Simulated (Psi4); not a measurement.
**r2SCAN/def2-SVP run of C3H5Cl (SMILES C=C(C)Cl)**

Aim: the vertical ionisation energy of C3H5Cl at r2SCAN/def2-SVP, from 2 runs. 

The calculation is run with Psi4 1.11.

## Step 1: The structure to begin with

The species is C3H5Cl (9 atoms), meant as a singlet with charge 0. As SMILES, `C=C(C)Cl`. The coordinates come from a PBE0-D4/def2-TZVP relaxation.

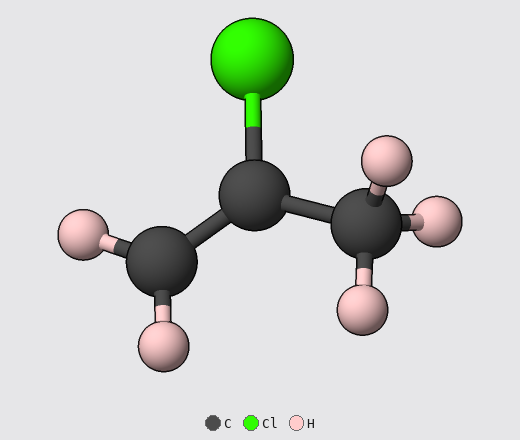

The structure, seen from a chosen angle (carbon dark grey, chlorine green, hydrogen pink).

## Step 2: Energy and forces at r2SCAN/def2-SVP

calc.in

```
memory 2200 MB

molecule m {
  C     -0.231310     1.302260    -0.474160
  C     -0.190530    -0.019610    -0.427330
  C      0.323140    -0.847030     0.695450
  Cl    -0.777200    -0.951810    -1.773520
  H     -0.621600     1.834610    -1.330690
  H      0.135450     1.878140     0.367040
  H     -0.459760    -1.507750     1.076110
  H      1.148070    -1.480680     0.360190
  H      0.673750    -0.208140     1.506920
  symmetry c1
  no_reorient
  no_com
}

set puream true
set e_convergence 1e-09
set d_convergence 1e-08
set scf_type pk
set dft_radial_points 99
set dft_spherical_points 590

E, wfn = gradient('r2scan/def2-SVP', return_wfn=True)
oeprop(wfn, 'MAYER_INDICES', 'MULLIKEN_CHARGES', 'LOWDIN_CHARGES', title='R2SCAN')
```

Started as:

```sh
$ psi4 calc.in calc.out -n 1
```

calc.out:

```text
[...]
  Running in c1 symmetry.
[...]
  Nuclear repulsion =  149.772381424033114
[...]
  Multiplicity = 1
[...]
  Nalpha       = 20
  Nbeta        = 20
[...]
    Number of basis functions: 85
[...]
   @RKS iter   1:  -576.77675780024003    2.58900e-02   9.80998e-03 ADIIS/DIIS
[...]
   @RKS iter  12:  -577.17093231148772   -4.54747e-13   3.92440e-09 DIIS
[...]
    Orbital Energies [Eh]
    ---------------------
    Doubly Occupied:
       1A   -101.163819     2A    -10.110064     3A    -10.060945
       4A    -10.049187     5A     -9.365238     6A     -7.116141
       7A     -7.106131     8A     -7.105400     9A     -0.839090
      10A     -0.723597    11A     -0.666868    12A     -0.511114
      13A     -0.447093    14A     -0.423191    15A     -0.407072
      16A     -0.361854    17A     -0.346014    18A     -0.316655
      19A     -0.276375    20A     -0.229996
[...]
  @RKS Final Energy:  -577.17093231148772
   => Energetics <=
    Nuclear Repulsion Energy =            149.7723814240331137
    One-Electron Energy =               -1088.9813258175556712
    Two-Electron Energy =                 408.2888224697863393
    DFT Exchange-Correlation Energy =     -46.2508103877515353
    Empirical Dispersion Energy =           0.0000000000000000
    VV10 Nonlocal Energy =                  0.0000000000000000
    Total Energy =                       -577.1709323114877179
[...]
 Multipole Moments:
 ------------------------------------------------------------------------------------
     Multipole            Electronic (a.u.)      Nuclear  (a.u.)        Total (a.u.)
 ------------------------------------------------------------------------------------
 L = 1.  Multiply by 2.5417464519 to convert [e a0] to [Debye]
 Dipole X            :         24.6715119          -24.4316833            0.2398286
 Dipole Y            :         24.8100791          -24.6625700            0.1475091
 Dipole Z            :         56.1122574          -55.5702502            0.5420072
 Magnitude           :                                                    0.6107770
[...]
  -Total Gradient:
     Atom            X                  Y                   Z
    ------   -----------------  -----------------  -----------------
       1        0.000217486342    -0.010650463576     0.000112310624
       2       -0.001544522675     0.009459148475    -0.003170003128
       3        0.000583809190    -0.001427674043     0.001283211121
       4        0.002266749119     0.004343551448     0.005239401159
       5        0.002674625700    -0.003430325364     0.005887582201
       6       -0.002378328481    -0.003670977575    -0.005461994676
       7        0.004121941738     0.003980363905    -0.002088632384
       8       -0.004416100975     0.003852731202     0.001707044505
       9       -0.001956477268    -0.003113479436    -0.004496462577
[...]
  Mulliken Charges: (a.u.)
   Center  Symbol    Alpha    Beta     Spin     Total
       1     C     3.01552  3.01552  0.00000 -0.03105
       2     C     3.08038  3.08038  0.00000 -0.16075
       3     C     2.96647  2.96647  0.00000  0.06705
       4    CL     8.56436  8.56436  0.00000 -0.12872
       5     H     0.47366  0.47366  0.00000  0.05267
       6     H     0.47858  0.47858  0.00000  0.04284
       7     H     0.47014  0.47014  0.00000  0.05973
       8     H     0.47010  0.47010  0.00000  0.05980
       9     H     0.48079  0.48079  0.00000  0.03842
   Total alpha = 20.00000, Total beta = 20.00000, Total charge = -0.00000
[...]
```

Wall time 32 s (1 thread of Intel Xeon 6975P-C (Granite Rapids), shared host); peak memory 1.2 GiB.

## Step 3: The doublet cation at the same level

c3h5cl.inp

```
memory 2.2 GB

molecule mol {
  1 2
  C
  C 1 1.323328
  C 2 1.486309 1 126.4032
  Cl 2 1.739369 1 119.83925 3 -179.99034
  H 1 1.081372 2 122.06635 3 179.99516
  H 1 1.083406 5 118.39229 2 -179.9988
  H 3 1.092879 2 110.61589 1 120.75233
  H 3 1.092896 7 107.28026 2 -120.71536
  H 3 1.090684 7 108.98237 8 -117.85163
  symmetry c1
}

set reference uks
set puream true
set e_convergence 1e-09
set d_convergence 1e-08
set scf_type pk
set dft_radial_points 99
set dft_spherical_points 590
set maxiter 100

e_tot, wfn = gradient("r2scan/def2-SVP", return_wfn=True)
```

Started as:

```sh
$ psi4 -n 1 c3h5cl.inp c3h5cl.out
```

c3h5cl.out:

```text
[...]
  Running in c1 symmetry.
[...]
  Nuclear repulsion =  149.772401388844145
[...]
  Multiplicity = 2
[...]
  Nalpha       = 20
  Nbeta        = 19
[...]
    Number of basis functions: 85
[...]
   @UKS iter   1:  -576.26328493454048    5.39364e-01   1.07152e-02 ADIIS/DIIS
[...]
   @UKS iter  15:  -576.82604416322181   -2.38742e-12   6.34773e-09 DIIS
[...]
   @S^2 Observed:                7.549968555E-01
[...]
    Orbital Energies [Eh]
    ---------------------
    Alpha Occupied:
       1A   -101.439931     2A    -10.398985     3A    -10.347473
       4A    -10.275134     5A     -9.639145     6A     -7.389324
       7A     -7.385220     8A     -7.377249     9A     -1.110820
      10A     -0.998280    11A     -0.912497    12A     -0.764625
      13A     -0.703479    14A     -0.674434    15A     -0.649277
      16A     -0.594685    17A     -0.583396    18A     -0.569012
      19A     -0.524301    20A     -0.521005
    Alpha Virtual:
      21A     -0.304424    22A     -0.222419    23A     -0.106053
      24A     -0.076403    25A     -0.062018    26A     -0.043241
[...]
  @UKS Final Energy:  -576.82604416322181
   => Energetics <=
    Nuclear Repulsion Energy =            149.7724013888441448
    One-Electron Energy =               -1078.7024617294100608
    Two-Electron Energy =                 398.0246464291147390
    DFT Exchange-Correlation Energy =     -45.9206302517705609
    Empirical Dispersion Energy =           0.0000000000000000
    VV10 Nonlocal Energy =                  0.0000000000000000
    Total Energy =                       -576.8260441632218090
  UHF NO Occupations:
  HONO-2 :   18  A 1.9991240
  HONO-1 :   19  A 1.9987238
[...]
 Multipole Moments:
 ------------------------------------------------------------------------------------
     Multipole            Electronic (a.u.)      Nuclear  (a.u.)        Total (a.u.)
 ------------------------------------------------------------------------------------
 L = 1.  Multiply by 2.5417464519 to convert [e a0] to [Debye]
 Dipole X            :         -0.0006545            0.0004809           -0.0001736
 Dipole Y            :          6.2545026           -7.3046439           -1.0501414
 Dipole Z            :          1.4985355           -2.3965764           -0.8980408
 Magnitude           :                                                    1.3817649
[...]
  -Total Gradient:
     Atom            X                  Y                   Z
    ------   -----------------  -----------------  -----------------
       1       -0.000001238692    -0.005422206741     0.075584366532
       2        0.000011458173    -0.006145485004    -0.113924500287
       3       -0.000064415950    -0.004153912328     0.020506245682
       4       -0.000002033250     0.015823333295     0.018424505704
       5        0.000000989016    -0.008221565777     0.006051196966
       6       -0.000000247615     0.007607777460     0.004967390731
       7       -0.005713759937    -0.001685115521    -0.006727429208
       8        0.005761972283    -0.001664582008    -0.006712880919
       9        0.000007081324     0.004950568634     0.002472372041
[...]
```

Run time: 54 s. Hardware: 1 thread of Intel Xeon 6975P-C (Granite Rapids), shared host; peak memory 1.2 GiB.

## Step 4: What came out

Level: r2SCAN/def2-SVP.

| quantity | value |
| --- | --- |
| singlet C3H5Cl: total energy | -577.17093 Eh |
| singlet C3H5Cl: dipole moment | 1.55 D |
| singlet C3H5Cl: HOMO energy | -6.26 eV |
| singlet C3H5Cl: LUMO energy | -0.59 eV |
| singlet C3H5Cl: HOMO–LUMO gap | 5.67 eV |
| singlet C3H5Cl: largest force on an atom | 0.548 eV/Å |
| doublet cation: total energy | -576.82604 Eh |
| doublet cation: HOMO energy (highest over α and β) | -14.11 eV |
| doublet cation: LUMO energy (lowest over α and β) | -12.45 eV |
| doublet cation: ⟨S²⟩ | 0.755 |
| doublet cation: largest force on an atom | 5.867 eV/Å |
| vertical ionisation energy (to the doublet cation) | 9.385 eV |

What this shows: Removing an electron at fixed nuclei costs 9.38 eV (906 kJ/mol). The largest force (singlet C3H5Cl) is 0.55 eV/Å: the shape isn't a stationary point for this species at this level. −ε(HOMO) before ionisation, 6.26 eV, is 3.13 eV below this ionisation energy. With no_com the log's rotational constants are taken about the origin, not the centre of mass, so they aren't the molecule's.
